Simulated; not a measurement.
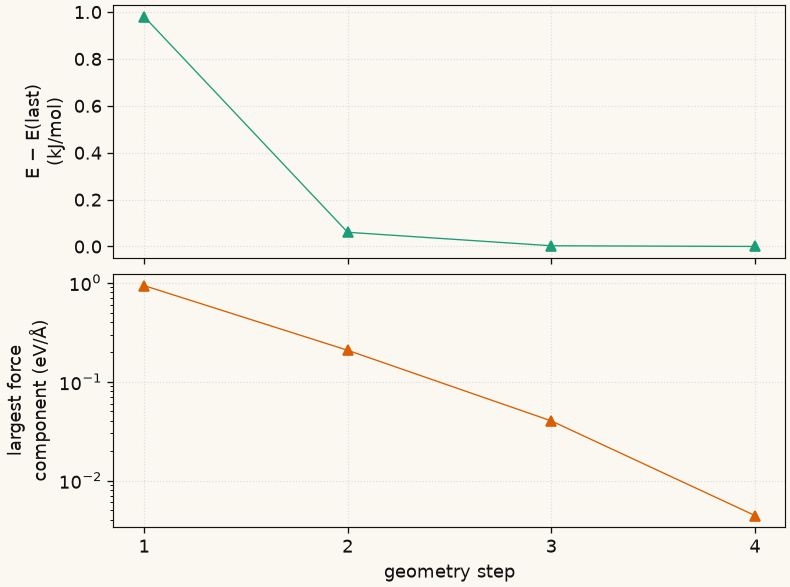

History of a geometry optimisation.

The run: H2O, by the program, RKS PBE0-D4/def2-TZVP.

Q: How did the optimisation end?

A: The optimisation met its thresholds at geometry 4, counting the start as the first. The energy fell by about 0.98 kJ/mol from the first step to the last. The largest force on an atom goes from about 0.94 eV/Å at the start to 4 × 10⁻³ eV/Å at the end.

Time and hardware: the PBE0-D4/def2-TZVP relaxation behind this (3 atoms in its input) took 1.1 s of wall time on 2 threads of Arm Neoverse V1. The host was shared, so the time is rough. The program was a development build.
